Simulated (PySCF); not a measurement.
# How the numerical set-up moves the result for PbI⁻ (triplet)

The method stays; parts of the set-up, such as the basis or the Hamiltonian, are changed.

Computed with PySCF 2.14.0. Level: method and basis as typed in the scripts.

6 further runs of the same task are left out: 2 for a known fault of the program, 4 that didn't finish.

## Step 1: The system as given

PbI⁻ (triplet): 2 atoms, charge -1, spin multiplicity 3.

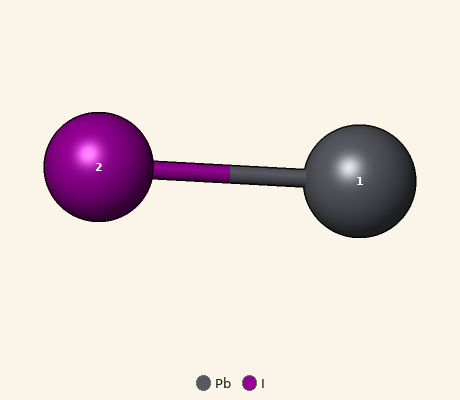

Start geometry, drawn with lead dark grey, iodine purple; atoms are numbered from 1 in the order of the file.

## Step 2: The base run

The input, input.py:

```python
from pyscf import gto, scf

mol = gto.M(
    atom='Pb 0 0 0; I 0 0 2.805',
    basis='def2-svp',
    ecp={'Pb': 'def2-svp', 'I': 'def2-svp'},
    charge=-1,
    spin=2,
    verbose=4,
)
mf = scf.UHF(mol)
mf.kernel()
mf.stability(internal=True, external=True)
mf.dip_moment()
print('orbital energies (hartree):', [e[max(0, n-3):n+3].round(4) for e, n in zip(mf.mo_energy, mol.nelec)])
```

On the command line:

```
$ python input.py
```

Its log is not repeated here.

In short: E(SCF) = -488.584146 Eh, 13 cycles, ⟨S²⟩ = 2.014, internal stable; real -> complex stable; UHF/UKS -> GHF/GKS stable.

The bond length is a typed value, not an optimised one. The dipole of an ion depends on the origin. The triplet is typed in the script; nothing here shows that it is the ground state.

## Step 3: Sbkjc

Run 1 changes basis set: def2-svp → sbkjc. The core potential changes with it: totals don't compare.

input.py: that of step 2 with these lines changed.

```diff
@@ -4,4 +4,4 @@
     atom='Pb 0 0 0; I 0 0 2.805',
-    basis='def2-svp',
-    ecp={'Pb': 'def2-svp', 'I': 'def2-svp'},
+    basis='sbkjc',
+    ecp={'Pb': 'sbkjc', 'I': 'sbkjc'},
     charge=-1,
```

On the command line:

```
$ python input.py
```

The program printed:

```text
PySCF version 2.14.0

[INPUT] verbose = 4
[INPUT] num. atoms = 2
[INPUT] num. electrons = 12
[INPUT] charge = -1
[INPUT] spin (= nelec alpha-beta = 2S) = 2
[INPUT] symmetry False subgroup None
[INPUT] Mole.unit = angstrom
[INPUT] Symbol           X                Y                Z      unit          X                Y                Z       unit  Magmom
[INPUT]  1 Pb     0.000000000000   0.000000000000   0.000000000000 AA    0.000000000000   0.000000000000   0.000000000000 Bohr   0.0
[INPUT]  2 I      0.000000000000   0.000000000000   2.805000000000 AA    0.000000000000   0.000000000000   5.300681779405 Bohr   0.0

nuclear repulsion = 5.28233936034225
number of shells = 8
number of NR pGTOs = 40
number of NR cGTOs = 16
basis = sbkjc
ecp = {'Pb': 'sbkjc', 'I': 'sbkjc'}

******** <class 'pyscf.scf.uhf.UHF'> ********
method = UHF
initial guess = minao
damping factor = 0
level_shift factor = 0
DIIS = <class 'pyscf.scf.diis.CDIIS'>
diis_start_cycle = 1
diis_space = 8
diis_damp = 0
SCF conv_tol = 1e-09
SCF conv_tol_grad = None
SCF max_cycles = 50
direct_scf = True
direct_scf_tol = 1e-13
number electrons alpha = 7  beta = 5
Set gradient conv threshold to 3.16228e-05
init E= -14.108743982607
[... the frontier-level lines of each cycle are left out ...]

cycle= 1 E= -14.6730867806665  delta_E= -0.564  |g|= 0.076  |ddm|= 1.63
cycle= 2 E= -14.6809081380958  delta_E= -0.00782  |g|= 0.0184  |ddm|= 0.24
cycle= 3 E= -14.6818275197772  delta_E= -0.000919  |g|= 0.00785  |ddm|= 0.0724
cycle= 4 E= -14.6820459395925  delta_E= -0.000218  |g|= 0.00213  |ddm|= 0.0488
cycle= 5 E= -14.6820623125795  delta_E= -1.64e-05  |g|= 0.000464  |ddm|= 0.0152
cycle= 6 E= -14.6820629949642  delta_E= -6.82e-07  |g|= 0.000168  |ddm|= 0.0022
cycle= 7 E= -14.6820631219144  delta_E= -1.27e-07  |g|= 5.75e-05  |ddm|= 0.00108
cycle= 8 E= -14.6820631408055  delta_E= -1.89e-08  |g|= 1.56e-05  |ddm|= 0.000498
cycle= 9 E= -14.6820631419939  delta_E= -1.19e-09  |g|= 3.39e-06  |ddm|= 0.000145
cycle= 10 E= -14.6820631420389  delta_E= -4.5e-11  |g|= 6.82e-07  |ddm|= 2.83e-05
Extra cycle  E= -14.6820631420402  delta_E= -1.28e-12  |g|= 3.19e-07  |ddm|= 2.2e-06
converged SCF energy = -14.6820631420402  <S^2> = 2.0047149  2S+1 = 3.0031416
uhf_internal: lowest eigs of H = [0.14731724 0.14734921 0.27825497]
<class 'pyscf.scf.uhf.UHF'> wavefunction is stable in the internal stability analysis
uhf_real2complex: lowest eigs of H = [0.07489234 0.07489303 0.18218204]
<class 'pyscf.scf.uhf.UHF'> wavefunction is stable in the real -> complex stability analysis
uhf_external: lowest eigs of H = [1.19292872e-07 3.32379195e-02 6.39072807e-02]
<class 'pyscf.scf.uhf.UHF'> wavefunction is stable in the UHF/UKS -> GHF/GKS stability analysis

WARN: System has nonzero charge -1; the dipole moment is origin-dependent.
Location of origin: [0. 0. 0.]

Dipole moment(X, Y, Z, Debye):  0.00000,  0.00000, -7.17834
orbital energies (hartree): [array([-0.1867, -0.0643, -0.0643,  0.1965,  0.3106,  0.3106]), array([-0.1836, -0.1836, -0.1698,  0.2008,  0.2008,  0.2162])]
```

Wall time 0.75 s (1 thread, shared host).

Outcome: E(SCF) = -14.682063 Eh, 10 cycles, ⟨S²⟩ = 2.005, internal stable; real -> complex stable; UHF/UKS -> GHF/GKS stable.

## Step 4: Cartesian functions on

Run 2 changes Cartesian functions: off → on.

input.py: that of step 2 with these lines changed.

```diff
@@ -8,2 +8,3 @@
     spin=2,
+    cart=True,
     verbose=4,
```

On the command line:

```
$ python input.py
```

The program printed:

```text
[... 4 set-up lines left out, the same as in an earlier log ...]
[INPUT] num. electrons = 48
[... 4 set-up lines left out, the same as in an earlier log ...]
[INPUT] Cartesian GTO integrals (6d 10f)
[... 4 set-up lines left out, the same as in an earlier log ...]
nuclear repulsion = 103.760237435294
number of shells = 20
number of NR pGTOs = 134
number of NR cGTOs = 56
basis = def2-svp
ecp = {'Pb': 'def2-svp', 'I': 'def2-svp'}
[... 15 set-up lines left out, the same as in an earlier log ...]
number electrons alpha = 25  beta = 23
[... 1 set-up line left out, the same as in an earlier log ...]
init E= -429.076520453509
[... the frontier-level lines of each cycle are left out ...]

cycle= 1 E= -487.092177186719  delta_E=  -58  |g|= 1.95  |ddm|= 15.9
cycle= 2 E= -488.29087320497  delta_E= -1.2  |g|= 0.852  |ddm|= 4.24
cycle= 3 E= -488.577717554381  delta_E= -0.287  |g|= 0.0862  |ddm|= 1.27
cycle= 4 E= -488.584107263616  delta_E= -0.00639  |g|= 0.0221  |ddm|= 0.238
cycle= 5 E= -488.584643922846  delta_E= -0.000537  |g|= 0.00759  |ddm|= 0.0727
cycle= 6 E= -488.5847410717  delta_E= -9.71e-05  |g|= 0.00202  |ddm|= 0.0442
cycle= 7 E= -488.58474976517  delta_E= -8.69e-06  |g|= 0.000826  |ddm|= 0.0133
cycle= 8 E= -488.58475185148  delta_E= -2.09e-06  |g|= 0.00033  |ddm|= 0.00697
cycle= 9 E= -488.584752225777  delta_E= -3.74e-07  |g|= 0.000173  |ddm|= 0.00192
cycle= 10 E= -488.584752372387  delta_E= -1.47e-07  |g|= 6.86e-05  |ddm|= 0.00139
cycle= 11 E= -488.584752396067  delta_E= -2.37e-08  |g|= 1.77e-05  |ddm|= 0.000673
cycle= 12 E= -488.584752397262  delta_E= -1.19e-09  |g|= 6.28e-06  |ddm|= 0.00011
cycle= 13 E= -488.584752397398  delta_E= -1.37e-10  |g|= 1.43e-06  |ddm|= 4.22e-05
Extra cycle  E= -488.584752397402  delta_E= -3.98e-12  |g|= 7.63e-07  |ddm|= 4.59e-06
converged SCF energy = -488.584752397402  <S^2> = 2.0144405  2S+1 = 3.0096116
uhf_internal: lowest eigs of H = [0.15185335 0.15185863 0.26074425]
<class 'pyscf.scf.uhf.UHF'> wavefunction is stable in the internal stability analysis
uhf_real2complex: lowest eigs of H = [0.0832979  0.0832983  0.19749266]
<class 'pyscf.scf.uhf.UHF'> wavefunction is stable in the real -> complex stability analysis
uhf_external: lowest eigs of H = [3.26246751e-06 2.87059402e-02 2.87124747e-02]
<class 'pyscf.scf.uhf.UHF'> wavefunction is stable in the UHF/UKS -> GHF/GKS stability analysis

WARN: System has nonzero charge -1; the dipole moment is origin-dependent.
Location of origin: [0. 0. 0.]

Dipole moment(X, Y, Z, Debye): -0.00000, -0.00000, -6.73636
orbital energies (hartree): [array([-0.1799, -0.0574, -0.0574,  0.2329,  0.3425,  0.5011]), array([-0.1762, -0.1762, -0.1632,  0.2333,  0.2333,  0.2587])]
```

Wall time 2.4 s (1 thread, shared host).

Result: E(SCF) = -488.584752 Eh (-0.0165 eV from the base), 13 cycles, ⟨S²⟩ = 2.014, internal stable; real -> complex stable; UHF/UKS -> GHF/GKS stable.

## Step 5: Lanl2dz

Run 3 changes basis set: def2-svp → lanl2dz. The core potential changes with it: totals don't compare.

input.py: that of step 2 with these lines changed.

```diff
@@ -4,4 +4,4 @@
     atom='Pb 0 0 0; I 0 0 2.805',
-    basis='def2-svp',
-    ecp={'Pb': 'def2-svp', 'I': 'def2-svp'},
+    basis='lanl2dz',
+    ecp={'Pb': 'lanl2dz', 'I': 'lanl2dz'},
     charge=-1,
```

On the command line:

```
$ python input.py
```

The program printed:

```text
[... 15 set-up lines left out, the same as in an earlier log ...]
number of NR pGTOs = 24
[... 1 set-up line left out, the same as in an earlier log ...]
basis = lanl2dz
ecp = {'Pb': 'lanl2dz', 'I': 'lanl2dz'}
[... 17 set-up lines left out, the same as in an earlier log ...]
init E= -8.3275520969266
[... the frontier-level lines of each cycle are left out ...]

cycle= 1 E= -14.5737423349333  delta_E= -6.25  |g|= 0.288  |ddm|= 3.02
cycle= 2 E= -14.5915381679564  delta_E= -0.0178  |g|= 0.026  |ddm|= 0.24
cycle= 3 E= -14.5928451235626  delta_E= -0.00131  |g|= 0.00897  |ddm|= 0.0797
cycle= 4 E= -14.593073370121  delta_E= -0.000228  |g|= 0.00217  |ddm|= 0.0411
cycle= 5 E= -14.5930861902544  delta_E= -1.28e-05  |g|= 0.000682  |ddm|= 0.00867
cycle= 6 E= -14.5930876735217  delta_E= -1.48e-06  |g|= 0.000171  |ddm|= 0.00236
cycle= 7 E= -14.5930878072386  delta_E= -1.34e-07  |g|= 6.87e-05  |ddm|= 0.000868
cycle= 8 E= -14.5930878335009  delta_E= -2.63e-08  |g|= 2.27e-05  |ddm|= 0.000458
cycle= 9 E= -14.5930878361153  delta_E= -2.61e-09  |g|= 2.29e-06  |ddm|= 0.000182
cycle= 10 E= -14.593087836128  delta_E= -1.27e-11  |g|= 4.51e-07  |ddm|= 8.19e-06
Extra cycle  E= -14.5930878361286  delta_E= -5.9e-13  |g|= 1.89e-07  |ddm|= 1.13e-06
converged SCF energy = -14.5930878361286  <S^2> = 2.0039587  2S+1 = 3.002638
uhf_internal: lowest eigs of H = [0.15665838 0.15665952 0.28098925]
<class 'pyscf.scf.uhf.UHF'> wavefunction is stable in the internal stability analysis
uhf_real2complex: lowest eigs of H = [0.07969035 0.07969106 0.19351993]
<class 'pyscf.scf.uhf.UHF'> wavefunction is stable in the real -> complex stability analysis
uhf_external: lowest eigs of H = [1.55511629e-06 3.38688160e-02 3.38972652e-02]
<class 'pyscf.scf.uhf.UHF'> wavefunction is stable in the UHF/UKS -> GHF/GKS stability analysis

WARN: System has nonzero charge -1; the dipole moment is origin-dependent.
Location of origin: [0. 0. 0.]

Dipole moment(X, Y, Z, Debye): -0.00000, -0.00000, -7.58160
orbital energies (hartree): [array([-0.1757, -0.0539, -0.0539,  0.2302,  0.494 ,  0.494 ]), array([-0.172 , -0.172 , -0.1587,  0.2281,  0.2281,  0.2578])]
```

It took 0.65 s on 1 thread, shared host.

This run: E(SCF) = -14.593088 Eh, 10 cycles, ⟨S²⟩ = 2.004, internal stable; real -> complex stable; UHF/UKS -> GHF/GKS stable.

## Step 6: Comparison

| run | E(SCF) (hartree) | from base (eV) | cycles | gap, α spin (eV) | functions | after the SCF |
| --- | --- | --- | --- | --- | --- | --- |
| base | -488.584146 | 0 | 13 | 7.95 | 52 | stable |
| sbkjc | -14.682063 | not comparable | 10 | 7.10 | 16 | stable |
| Cartesian functions on | -488.584752 | -0.0165 | 13 | 7.90 | 56 | stable |
| lanl2dz | -14.593088 | not comparable | 10 | 7.73 | 16 | stable |

Wall time on 1 thread, shared host, start-up included: base 2.1 s; sbkjc 0.75 s; Cartesian functions on 2.4 s; lanl2dz 0.65 s.

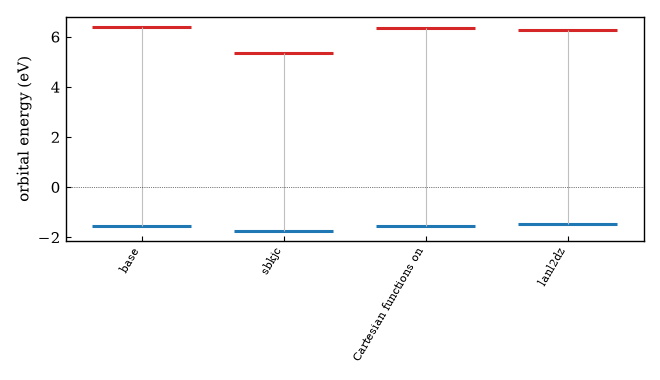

Frontier levels by run: filled blue, empty red. Open-shell runs show the α spin alone.

What this shows: Total energies from different bases, Hamiltonians or methods carry different errors, so properties are taken as differences within one set-up.
